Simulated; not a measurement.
# Neighbours in BiSb, shell by shell

BiSb in the cubic space group Fm3̄m, a = 6.394 Å. This is the relaxed structure, by PBE.

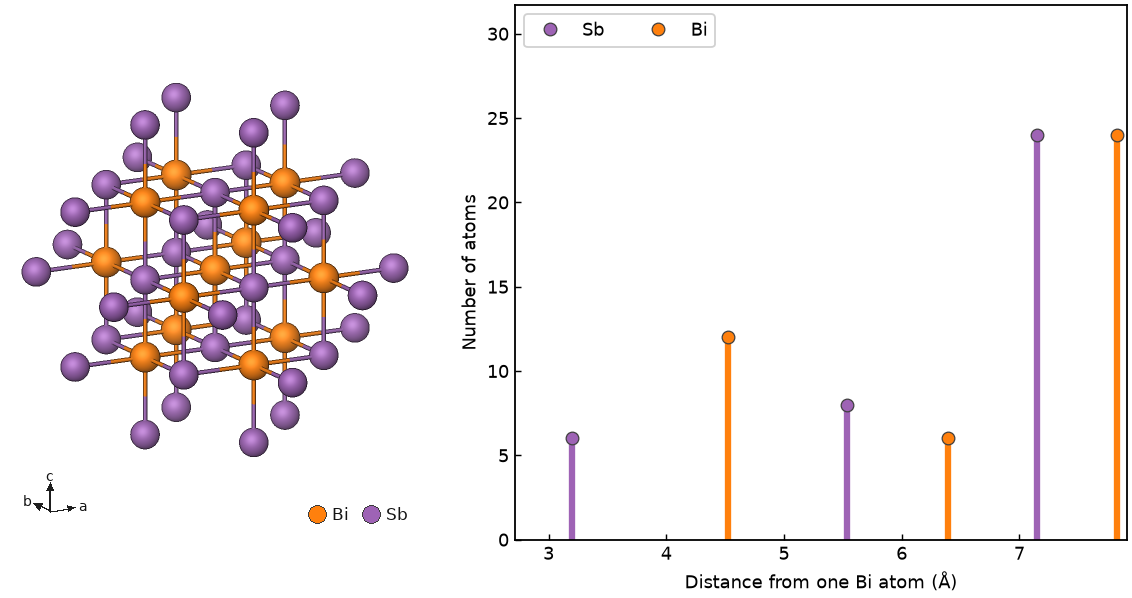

Counting outward from one Bi, the atoms come in shells: 6 Sb at 3.20 Å, 12 Bi at 4.52 Å, 8 Sb at 5.54 Å and 6 Bi at 6.39 Å. A pair distribution function has its peaks at these distances, each broadened by the atoms' motion. The nearest other Bi atoms lie 4.52 Å away, 1.41 times as far as the first shell.

| distance (Å) | element | atoms |
| --- | --- | --- |
| 3.197 | Sb | 6 |
| 4.521 | Bi | 12 |
| 5.537 | Sb | 8 |
| 6.394 | Bi | 6 |
| 7.149 | Sb | 24 |
| 7.831 | Bi | 24 |

This arrangement was built for the calculation; it isn't taken from a measured crystal.
